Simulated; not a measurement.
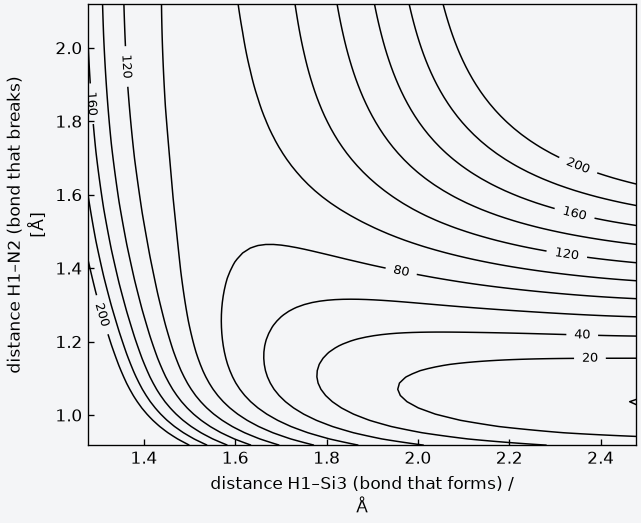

Energy landscape of the reacting system H₆NSi (fragments H₃N + H₃Si where the first distance is long, H₄Si + H₂N where the second is long), spin multiplicity 2. The first coordinate is: distance H1–Si3 (bond that forms); the second: distance H1–N2 (bond that breaks). Relaxed at each point: all other coordinates. The grid has 13 × 13 points. Points are written as (first, second). Energies are in kJ/mol, from the lowest grid point. Theory: UKS PBE-D4/def2-SVP.

The picture shows contour lines labelled in kJ/mol (none above 200). Between grid points the surface is interpolated. 

> What does the map say about the system?

The lowest grid point is at (2.478 Å, 1.046 Å). It lies in a valley that leaves the map towards separated partners. The highest grid point, (1.278 Å, 0.918 Å), lies 379 kJ/mol above the lowest.

Each point was launched as `dft run input.yaml --threads 1 --pin off --max-ram 2560MiB --backend cpu --events-out ev --progress --plain --runs-dir out`. Time for the 169 points that were run: 30 min on 1 thread of Arm Neoverse V1 (shared host).
